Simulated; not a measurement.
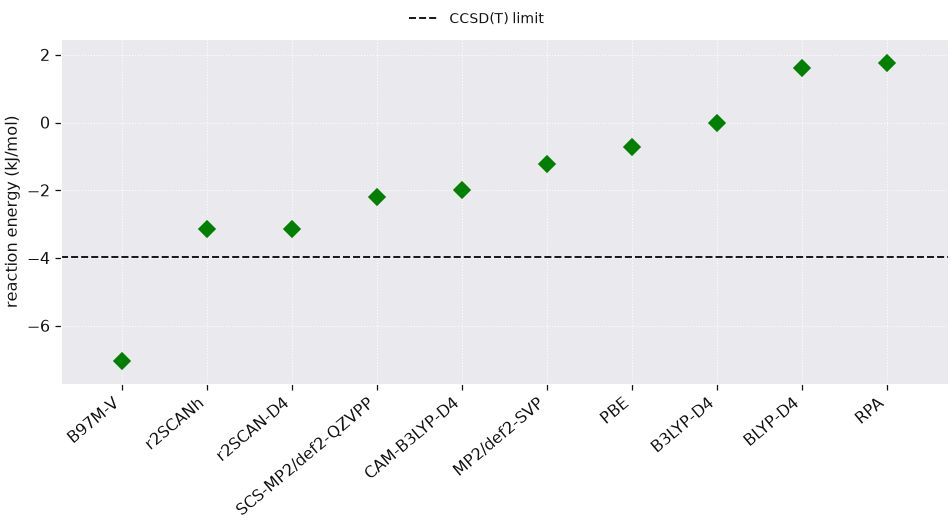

Electronic reaction energy of GeHSeF₃ ([F][Ge]([F])([F])[SeH]) + SiH₃O₂F (O[SiH](O)F) → SiH₃SeO₂F (O[Si](O)(F)[SeH]) + GeHF₃ ([F][GeH]([F])[F]) (SMILES in brackets) at several levels (functionals in def2-TZVPP unless a basis is named), isolated molecules at PBE0-D4 triple-zeta geometries, minima by their frequencies, no zero-point or thermal terms. The line is frozen-core CCSD(T) at the basis limit (MP2 extrapolated from triple and quadruple zeta, plus CCSD(T) less MP2 in a smaller set). RPA holds a correlation term that converges slowly with the basis, so part of the distance to the limit is basis error. No dispersion term is added to r2SCANh and PBE. The distance of SCS-MP2/def2-QZVPP and MP2/def2-SVP to the limit includes basis error.

Q: Which level comes closest to the line (CCSD(T) limit), and which misses most?

A: Closest r2SCANh (−3.2 kJ/mol) and r2SCAN-D4 (−3.1 kJ/mol), against −4.0 kJ/mol; farthest RPA (1.8 kJ/mol).

Q: What range do the values span, the line included?

A: From −7.0 kJ/mol (B97M-V) to 1.8 kJ/mol (RPA).

Known limits of this run: no scalar relativity up to krypton; outer-core shells are correlated without core-valence functions, which makes the correlated values less sure.
